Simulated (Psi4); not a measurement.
Single-point calculation of CH₃ClZn

The run: single-point calculation of CH₃ClZn, SMILES [CH3][Zn][Cl]. Method and program: r2SCAN/def2-SVPD, RKS (Psi4 1.11).

The geometry comes from this level: PBE0-D4/def2-TZVP.

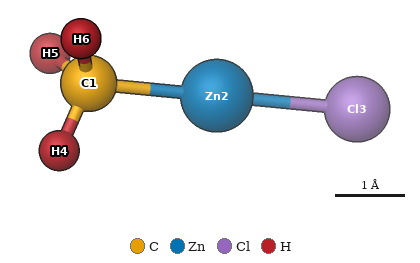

Fig. 1: The structure (ball-and-stick view, seen at a tilt; atoms are numbered from 1 in the order of the input). Sticks mark near contacts. Bond lengths as drawn: Cl–Zn 2.11 Å, C–H 1.09 Å and C–Zn 1.92 Å.

Results in brief:

- outcome: converged
- total energy: −2279.083919 hartree
- basis functions: 105
- HOMO: −7.72 eV
- LUMO: −1.00 eV
- dipole moment: 2.61 D
- hardware: 1 thread of Intel Xeon (Sapphire Rapids), 64 GiB of memory available, shared host
- wall time: 12 s
- peak memory: 1 GiB

Input file (ch3clzn.dat):
```
memory 1600 mb

molecule molecule1 {
  0 1
  C     -0.475100     0.477300    -0.425100
  Zn     0.680100    -0.692100     0.575800
  Cl     1.945900    -1.973100     1.671100
  H     -1.363700    -0.061200    -0.758700
  H      0.045700     0.865500    -1.302100
  H     -0.790600     1.319600     0.192800
  symmetry c1
}

set basis def2-SVPD
set scf_type df
set guess core

energy_value = energy('r2scan')
print_variables()
```

Launch command:
```bash
psi4 -i ch3clzn.dat -o ch3clzn.out -n 1
```

Log:
```
Psi4 1.11 release

   => Loading Basis Set <=

    Name: DEF2-SVPD
    Role: ORBITAL
    Keyword: BASIS

         ---------------------------------------------------------
                                   SCF
                              RKS Reference
                        1 Threads,   1525 MiB Core
         ---------------------------------------------------------

  ==> Geometry <==

    Molecular point group: c1
    Full point group: C1

    Geometry (in Angstrom), charge = 0, multiplicity = 1:

       Center              X                  Y                   Z               Mass
    ------------   -----------------  -----------------  -----------------  -----------------
         C           -1.385356865930     1.402272992549    -1.199870837225    12.000000000000
         ZN          -0.230156865930     0.232872992549    -0.198970837225    63.929142010000
         CL           1.035643134070    -1.048127007451     0.896329162775    34.968852682000
         H           -2.273956865930     0.863772992549    -1.533470837225     1.007825032230
         H           -0.864556865930     1.790472992549    -2.076870837225     1.007825032230
         H           -1.700856865930     2.244572992549    -0.581970837225     1.007825032230

  Running in c1 symmetry.

  Rotational constants: A =      5.32630  B =      0.08399  C =      0.08399 [cm^-1]
  Rotational constants: A = 159678.36169  B =   2517.83117  C =   2517.83026 [MHz]
  Nuclear repulsion =  225.391537241321629

  Charge       = 0
  Multiplicity = 1
  Electrons    = 56
  Nalpha       = 28
  Nbeta        = 28

  ==> Algorithm <==

  SCF Algorithm Type is DF.
  DIIS enabled.
  MOM disabled.
  Fractional occupation disabled.
  Guess Type is CORE.
  Energy threshold   = 1.00e-06
  Density threshold  = 1.00e-06
  Integral threshold = 1.00e-12

  ==> Primary Basis <==

  Basis Set: DEF2-SVPD
    Blend: DEF2-SVPD
    Number of shells: 43
    Number of basis functions: 105
    Number of Cartesian functions: 114
    Spherical Harmonics?: true
    Max angular momentum: 3

  ==> DFT Potential <==

   => LibXC <=

    Version 7.1.2

   => Composite Functional: R2SCAN <=

    r2SCAN Meta-GGA XC Functional  (0.1021/acs.jpclett.0c02405)

    Deriv               =              1
    GGA                 =           TRUE
    Meta                =           TRUE

    Exchange Hybrid     =          FALSE
    MP2 Hybrid          =          FALSE

   => Exchange Functionals <=

    1.0000   XC_MGGA_X_R2SCAN

   => Correlation Functionals <=

    1.0000   XC_MGGA_C_R2SCAN

   => LibXC Density Thresholds  <==

    XC_MGGA_C_R2SCAN:  1.00E-15
    XC_MGGA_X_R2SCAN:  1.00E-11

   => Molecular Quadrature <=

    Radial Scheme          =       TREUTLER
    Pruning Scheme         =           NONE
    Nuclear Scheme         =       TREUTLER

    Blocking Scheme        =         OCTREE
    BS radius alpha        =              1
    Pruning alpha          =              1
    Radial Points          =             75
    Spherical Points       =            302
    Total Points           =         130477
    Total Blocks           =           1052
    Max Points             =            256
    Max Functions          =            103
    Weights Tolerance      =       1.00E-15

   => Loading Basis Set <=

    Name: (DEF2-SVPD AUX)
    Role: JKFIT
    Keyword: DF_BASIS_SCF

  ==> Integral Setup <==

  DFHelper Memory: AOs need 0.047 GiB; user supplied 0.378 GiB.
  SCF_SUBTYPE=INCORE selected. In-core MEM_DF algorithm will be used.
  Using in-core AOs.

  ==> MemDFJK: Density-Fitted J/K Matrices <==

    J tasked:                   Yes
    K tasked:                    No
    wK tasked:                   No
    Memory [MiB]:               386
    Algorithm:                 Core
    Schwarz Cutoff:           1E-12
    Mask sparsity (%):       2.3401
    Fitting Condition:        1E-10

   => Auxiliary Basis Set <=

  Basis Set: (DEF2-SVPD AUX)
    Blend: DEF2-UNIVERSAL-JKFIT
    Number of shells: 139
    Number of basis functions: 521
    Number of Cartesian functions: 681
    Spherical Harmonics?: true
    Max angular momentum: 6

  Cached 100.0% of DFT collocation blocks in 0.740 [GiB].

  Minimum eigenvalue in the overlap matrix is 4.3144121335E-04.
  Reciprocal condition number of the overlap matrix is 5.9287720374E-05.
    Using symmetric orthogonalization.

  ==> Pre-Iterations <==

  SCF Guess: Core (One-Electron) Hamiltonian.

   -------------------------------------------------------
    Irrep   Nso     Nmo     Nalpha   Nbeta   Ndocc  Nsocc
   -------------------------------------------------------
     A        105     105      28      28      28       0
   -------------------------------------------------------
    Total     105     105      28      28      28       0
   -------------------------------------------------------

  ==> Iterations <==

                           Total Energy        Delta E     RMS |[F,P]|

   @DF-RKS iter   1: -2080.80245150108476   -2.08080e+03   6.28451e-02 ADIIS/DIIS
   @DF-RKS iter   2: -2063.62830419498096    1.71741e+01   7.05702e-02 ADIIS/DIIS
   @DF-RKS iter   3: -2265.87250495052467   -2.02244e+02   3.39307e-02 ADIIS/DIIS
   @DF-RKS iter   4: -2251.03952560604466    1.48330e+01   4.15310e-02 ADIIS/DIIS
   @DF-RKS iter   5: -2223.45906335474228    2.75805e+01   5.30540e-02 ADIIS/DIIS
   @DF-RKS iter   6: -2278.78634709314656   -5.53273e+01   6.84509e-03 ADIIS/DIIS
   @DF-RKS iter   7: -2277.88894299866661    8.97404e-01   2.00911e-02 ADIIS/DIIS
   @DF-RKS iter   8: -2278.85053762682310   -9.61595e-01   8.67983e-03 ADIIS/DIIS
   @DF-RKS iter   9: -2279.00416651356136   -1.53629e-01   4.91081e-03 ADIIS/DIIS
   @DF-RKS iter  10: -2279.07955654390435   -7.53900e-02   1.19908e-03 ADIIS/DIIS
   @DF-RKS iter  11: -2279.08368003719124   -4.12349e-03   2.00459e-04 ADIIS/DIIS
   @DF-RKS iter  12: -2279.08388520100698   -2.05164e-04   1.04643e-04 ADIIS/DIIS
   @DF-RKS iter  13: -2279.08391884206503   -3.36411e-05   9.58429e-06 DIIS
   @DF-RKS iter  14: -2279.08391933376242   -4.91697e-07   2.64847e-06 DIIS
   @DF-RKS iter  15: -2279.08391936754606   -3.37836e-08   2.96498e-07 DIIS
  Energy and wave function converged.

  ==> Post-Iterations <==

   Electrons on quadrature grid:
      Ntotal   =   56.0000056079 ; deviation = 5.608e-06

    Orbital Energies [Eh]
    ---------------------

    Doubly Occupied:

       1A   -346.762864     2A   -101.153655     3A    -42.103512
       4A    -37.067471     5A    -37.067471     6A    -37.065535
       7A    -10.050807     8A     -9.350320     9A     -7.097541
      10A     -7.092829    11A     -7.092829    12A     -4.816449
      13A     -3.192183    14A     -3.192183    15A     -3.189969
      16A     -0.753518    17A     -0.655149    18A     -0.475325
      19A     -0.468704    20A     -0.468704    21A     -0.460964
      22A     -0.460958    23A     -0.373481    24A     -0.373459
      25A     -0.342475    26A     -0.284278    27A     -0.284278
      28A     -0.283573

    Virtual:

      29A     -0.036689    30A     -0.018459    31A     -0.018455
      32A      0.048213    33A      0.084342    34A      0.104381
      35A      0.104385    36A      0.114997    37A      0.141266
      38A      0.141270    39A      0.151444    40A      0.157355
      41A      0.157403    42A      0.216903    43A      0.216931
      44A      0.225594    45A      0.225597    46A      0.229195
      47A      0.238457    48A      0.245595    49A      0.245600
      50A      0.315219    51A      0.373912    52A      0.377069
      53A      0.377120    54A      0.380227    55A      0.390869
      56A      0.390874    57A      0.410638    58A      0.418962
      59A      0.418968    60A      0.448165    61A      0.525813
      62A      0.525822    63A      0.540074    64A      0.803201
      65A      0.803238    66A      0.850599    67A      0.924364
      68A      0.949261    69A      0.950932    70A      0.950948
      71A      0.963904    72A      0.963912    73A      0.988924
      74A      0.988934    75A      1.061723    76A      1.061731
      77A      1.082541    78A      1.134065    79A      1.354261
      80A      1.354263    81A      1.363107    82A      1.504818
      83A      1.504846    84A      1.582490    85A      1.582552
      86A      1.680670    87A      1.711495    88A      1.889692
      89A      1.889748    90A      2.059203    91A      2.059309
      92A      2.202597    93A      2.363970    94A      2.548312
      95A      2.548364    96A      2.854155    97A      3.112726
      98A      3.112780    99A      6.475425   100A      6.475488
     101A      6.477640   102A      6.477652   103A      6.482868
     104A      6.482869   105A      6.501895

    Final Occupation by Irrep:
              A
    DOCC [    28 ]
    NA   [    28 ]
    NB   [    28 ]

  @DF-RKS Final Energy: -2279.08391936754606

   => Energetics <=

    Nuclear Repulsion Energy =            225.3915372413216289
    One-Electron Energy =               -3618.8364296433146592
    Two-Electron Energy =                1220.2063671277580852
    DFT Exchange-Correlation Energy =    -105.8453940933109436
    Empirical Dispersion Energy =           0.0000000000000000
    VV10 Nonlocal Energy =                  0.0000000000000000
    Total Energy =                      -2279.0839193675460592

Computation Completed

Properties will be evaluated at   0.000000,   0.000000,   0.000000 [a0]

Properties computed using the SCF density matrix

 Multipole Moments:

 ------------------------------------------------------------------------------------
     Multipole            Electronic (a.u.)      Nuclear  (a.u.)        Total (a.u.)
 ------------------------------------------------------------------------------------

 L = 1.  Multiply by 2.5417464519 to convert [e a0] to [Debye]
 Dipole X            :          4.0132852           -4.6303666           -0.6170814
 Dipole Y            :         -4.0629561            4.6874422            0.6244861
 Dipole Z            :          3.4781956           -4.0120150           -0.5338193
 Magnitude           :                                                    1.0274898

 ------------------------------------------------------------------------------------

	total time  =         11 seconds =       0.18 minutes

  Variable Map:
  ----------------------------------------------------------------------------
  "CURRENT ENERGY"              =>   -2279.083919367546
  "CURRENT REFERENCE ENERGY"    =>   -2279.083919367546
  "DD SOLVATION ENERGY"         =>       0.000000000000
  "DFT FUNCTIONAL TOTAL ENERGY" =>   -2279.083919367546
  "DFT TOTAL ENERGY"            =>   -2279.083919367546
  "DFT VV10 ENERGY"             =>       0.000000000000
  "DFT XC ENERGY"               =>    -105.845394093311
  "GRID ELECTRONS ALPHA"        =>      28.000002803935
  "GRID ELECTRONS BETA"         =>      28.000002803935
  "GRID ELECTRONS TOTAL"        =>      56.000005607870
  "NUCLEAR REPULSION ENERGY"    =>     225.391537241322
  "ONE-ELECTRON ENERGY"         =>   -3618.836429643315
  "PCM POLARIZATION ENERGY"     =>       0.000000000000
  "PE ENERGY"                   =>       0.000000000000
  "SCF ITERATION ENERGY"        =>   -2279.083919367546
  "SCF ITERATIONS"              =>      15.000000000000
  "SCF TOTAL ENERGY"            =>   -2279.083919367546
  "TWO-ELECTRON ENERGY"         =>    1220.206367127758
  "XC GRID RADIAL POINTS"       =>      75.000000000000
  "XC GRID SPHERICAL POINTS"    =>     302.000000000000
  "XC GRID TOTAL POINTS"        =>  130477.000000000000

  Array Variable Map:
  ----------------------------------------------------------------------------
  "CURRENT DIPOLE"              =>      -0.617081370929 ... -0.533819310045 1 by 3
  "SCF DIPOLE"                  =>      -0.617081370929 ... -0.533819310045 1 by 3
  "SCF TOTAL ENERGIES"          =>   -2080.802451501085 ... -2279.083919367546 1 by 15

    Psi4 run time: 0:00:10.71
```

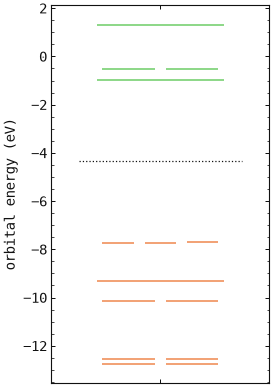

Fig. 2: Orbital energies near the frontier; the dotted line parts filled from empty levels, and levels within 0.02 eV of each other stand side by side. Highest filled −7.72 eV, lowest empty −1.00 eV, 6.72 eV apart.
